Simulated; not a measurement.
# Y on the Co(0001) surface

Y atoms on one face of a Co(0001) slab of four planes, one for every nine atoms of the outermost plane. The atoms were relaxed with PBE. Deeper planes are drawn paler.

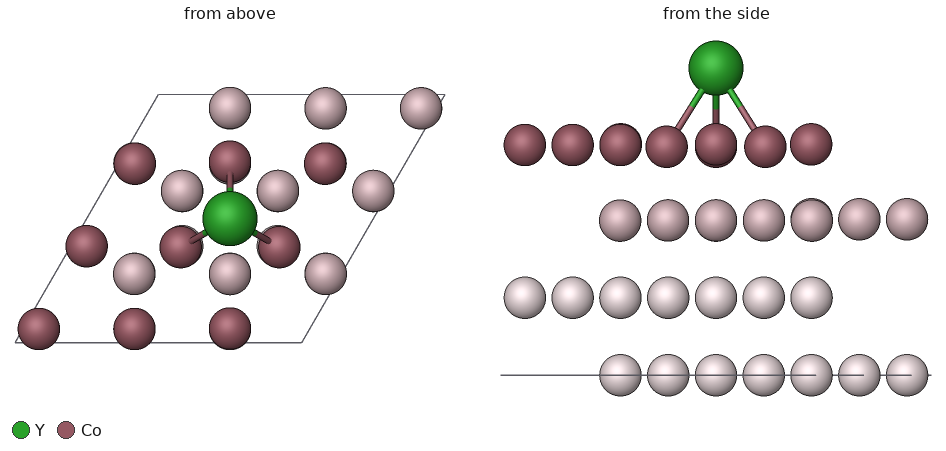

Each Y sits in a hollow between three atoms, 2.03 Å above the outermost plane of Co, with Y–Co distances of 2.55 Å. No atom of the second plane lies below it, which makes it the fcc hollow. Whether another site would be lower in energy isn't told by this run.

Measured cost: 11 min on 4 threads of AMD EPYC 9R45 (Zen 5), shared host (relaxation of atoms, PBE, spin-polarised, YCo36, 37 atoms, k-mesh 4×4×1, cutoff 420 eV).
